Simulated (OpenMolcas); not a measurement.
# One shape, several levels: singlet AlH2S+

Wanted: a comparison of 6 runs (B3LYP/STO-3G, M06-2X/STO-3G, PBE0/STO-3G, r2SCAN/STO-3G, MP2/STO-3G, ACPF/STO-3G) of singlet AlH2S+. 

The calculation is run with OpenMolcas 26.06.

1 further run of the same task is left out (set aside as unsound or not needed).

### Step 1. Starting point

AlH2S+: 4 atoms, total charge +1, spin state singlet. SMILES of the parent species: `[AlH][SH]`. The shape comes from GFN2-xTB, which is rough for such elements, and wasn't checked as a minimum. That shape belongs to the parent species and isn't relaxed for this state.

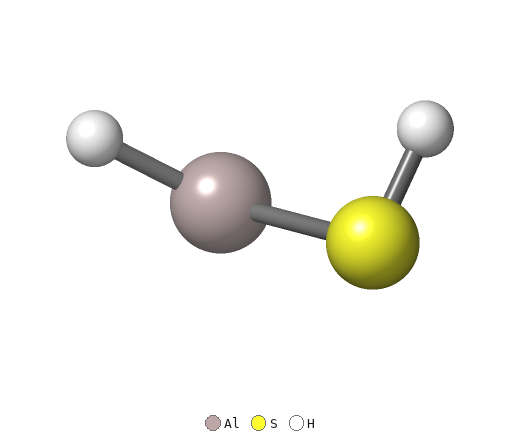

Viewed from a chosen angle; aluminium light grey, sulfur yellow, hydrogen white.

### Step 2. A single-point energy at B3LYP/STO-3G (run 1)

The input, run.input:

```
>>> EXPORT MOLCAS_PRINT=2

&GATEWAY
  BASLIB
  $CurrDir
  COORD
  4
  angstrom
  Al       0.020450      -1.017690      -0.287090
  S        0.929090       0.997900      -0.109060
  H       -0.780810      -1.587390       0.940650
  H       -0.168730       1.607180      -0.544510
  BASIS
  STO-3G
  GROUP
  NoSym

&SEWARD
  GRIDINPUT
  Grid=UltraFine
  End of Grid

&SCF
  CHARGE
  1
  KSDFT
  B3LYP
  THRESHOLDS
  1e-10 1e-07 1e-07 1e-05
  PRORBITALS
  1 1
```

The basis set STO-3G is read from a file made from the Basis Set Exchange's data (not shown).

On the command line:

```sh
$ export MOLCAS_MEM=1860
$ pymolcas run.input > run.log
```

The program printed:

```text
--- Start Module: gateway ---
[...]
--- Stop Module: gateway /rc=_RC_ALL_IS_WELL_ ---
--- Start Module: seward ---
[...]
      Basis functions           20
--- Stop Module: seward /rc=_RC_ALL_IS_WELL_ ---
--- Start Module: scf ---
[...]
       Convergence after  17 Iterations
[...]
::    Total KS-DFT energy                            -634.2689647928
[...]
      Total spin, S                                     0.0000000000
[...]
      Total electronic charge=   30.000000
      Total            charge=    1.000000
[...]
      Dipole Moment (debye):
      Origin of the operator (angstrom)=    0.4806    0.0733   -0.1777
                   X= -2.1635E+00               Y= -3.8824E+00               Z= -1.6466E+00           Total=  4.7397E+00
      Center of Charge (angstrom)
[...]
--- Stop Module: scf /rc=_RC_ALL_IS_WELL_ ---
[...]
```

Run time: 4.5 s. Hardware: 1 thread of Intel Xeon 6975P-C (Granite Rapids), shared host; peak memory 0.37 GiB.

### Step 3. The energy at M06-2X/STO-3G (run 2)

The input, run.input:

```
* AlH2S Kohn-Sham DFT

&gateway
  baslib
  $CurrDir
  coord
  4
  angstrom
  Al       0.020450      -1.017690      -0.287090
  S        0.929090       0.997900      -0.109060
  H       -0.780810      -1.587390       0.940650
  H       -0.168730       1.607180      -0.544510
  basis
  STO-3G
  group
  NoSym

&seward
  gridinput
  Grid=UltraFine
  End of Grid

&scf
  charge
  1
  ksdft
  M062X
  thresholds
  1e-10 1e-07 1e-07 1e-05
  prorbitals
  1 1
```

The basis set STO-3G is read from a file made from the Basis Set Exchange's data (not shown).

On the command line:

```sh
$ export MOLCAS_MEM=1860
$ pymolcas run.input > run.log
```

The program printed:

```text
--- Start Module: gateway ---
[...]
--- Stop Module: gateway /rc=_RC_ALL_IS_WELL_ ---
--- Start Module: seward ---
[...]
      Basis functions           20
--- Stop Module: seward /rc=_RC_ALL_IS_WELL_ ---
--- Start Module: scf ---
[...]
       Convergence after  16 Iterations
[...]
::    Total KS-DFT energy                            -634.2795778445
[...]
      Total spin, S                                     0.0000000000
[...]
      Total electronic charge=   30.000000
      Total            charge=    1.000000
[...]
      Dipole Moment (debye):
      Origin of the operator (angstrom)=    0.4806    0.0733   -0.1777
                   X= -2.2957E+00               Y= -4.2478E+00               Z= -1.7825E+00           Total=  5.1470E+00
      Center of Charge (angstrom)
[...]
--- Stop Module: scf /rc=_RC_ALL_IS_WELL_ ---
[...]
```

Run time: 3.9 s. Hardware: 1 thread of Intel Xeon 6975P-C (Granite Rapids), shared host; peak memory 0.37 GiB.

Runs 3 to 5 aren't shown in full; the table further down has their settings and results.

### Step 4. The energy at ACPF/STO-3G (run 6)

The input, run.input:

```
&GATEWAY
 BASLIB = $CurrDir
 COORD
 4
 angstrom
 Al       0.020450      -1.017690      -0.287090
 S        0.929090       0.997900      -0.109060
 H       -0.780810      -1.587390       0.940650
 H       -0.168730       1.607180      -0.544510
 BASIS = STO-3G
 GROUP = NoSym

&SEWARD

&SCF
 CHARGE = 1
 THRESHOLDS = 1e-10 1e-07 1e-07 1e-05
 PRORBITALS = 1 1

&MOTRA
 FROZEN = 10

&GUGA
 ELECTRONS = 10
 SPIN = 1
 INACTIVE = 5
 ACTIVE = 0
 CIALL = 1

&CPF
 ACPF
```

The basis set STO-3G is read from a file made from the Basis Set Exchange's data (not shown).

On the command line:

```sh
$ export MOLCAS_MEM=1860
$ pymolcas run.input > run.log
```

The program printed:

```text
--- Start Module: gateway ---
[...]
--- Stop Module: gateway /rc=_RC_ALL_IS_WELL_ ---
[...]
      Basis functions           20
[...]
       Convergence after  17 Iterations
[...]
::    Total SCF energy                               -633.1573680336
[...]
      Total spin, S                                     0.0000000000
[...]
      *** WARNING: Default frozen orbitals is overwritten by user input.
      *** Default values:   7
[...]
--- Start Module: guga ---
[...]
--- Stop Module: guga /rc=_RC_ALL_IS_WELL_ ---
--- Start Module: cpf ---
[...]
      Active orbitals                            0       0
[...]
      Spin quantum number                      0.0
[...]
     FINAL ACPF ENERGY        -633.25113969
     FINAL CORRELATION ENERGY   -0.09377166  REFERENCE ENERGY    -633.15736803
[...]
      Title:  ACPF natural orbitals
[...]
      Total electronic charge=   30.000000
      Total            charge=    1.000000
[...]
      Dipole Moment (debye):
      Origin of the operator (angstrom)=    0.4806    0.0733   -0.1777
                   X= -1.6924E+00               Y= -2.5422E+00               Z= -1.2410E+00           Total=  3.2965E+00
      Quadrupole Moment (debye*angstrom):
[...]
--- Stop Module: cpf /rc=_RC_ALL_IS_WELL_ ---
[...]
```

It took 1.7 s on 1 thread of Intel Xeon 6975P-C (Granite Rapids), shared host; peak memory 0.37 GiB.

### Step 5. All runs side by side

```tsv
run	level	integration grid	frozen core orbitals	energy (Eh)	HOMO energy (eV)	LUMO energy (eV)	HOMO–LUMO gap (eV)	wall time
1	B3LYP/STO-3G	UltraFine	–	-634.268965	-10.46	-7.24	3.22	4.5 s
2	M06-2X/STO-3G	UltraFine	–	-634.279578	-11.76	-6.13	5.63	3.9 s
3	PBE0/STO-3G	UltraFine	–	-634.017374	-10.62	-6.97	3.65	3.3 s
4	r2SCAN/STO-3G	UltraFine	–	-634.217716	-9.66	-7.71	1.95	4.2 s
5	MP2/STO-3G	–	10	-633.217179	-13.44	-3.30	10.14	1.4 s
6	ACPF/STO-3G	–	10	-633.251140	-13.44	-3.30	10.14	1.7 s
```

### Step 6. Results

```
                                           quantity          value
                                run 6: total energy  -633.25114 Eh
         run 6: HOMO energy (Hartree–Fock orbitals)      -13.44 eV
         run 6: LUMO energy (Hartree–Fock orbitals)       -3.30 eV
       run 6: HOMO–LUMO gap (Hartree–Fock orbitals)       10.14 eV
run 6: correlation energy (10 core orbitals frozen)      -93.8 mEh
```

What this shows: Over runs 1, 2, 3, 4 the HOMO–LUMO gap runs from 1.95 eV (r2SCAN/STO-3G) to 5.63 eV (M06-2X/STO-3G). Totals of different functionals can't be ranked against each other. In runs 1, 2, 3, 4, 5, 6 the basis is minimal, so the values are rough. All runs together took 19 s, the longest 4.5 s.
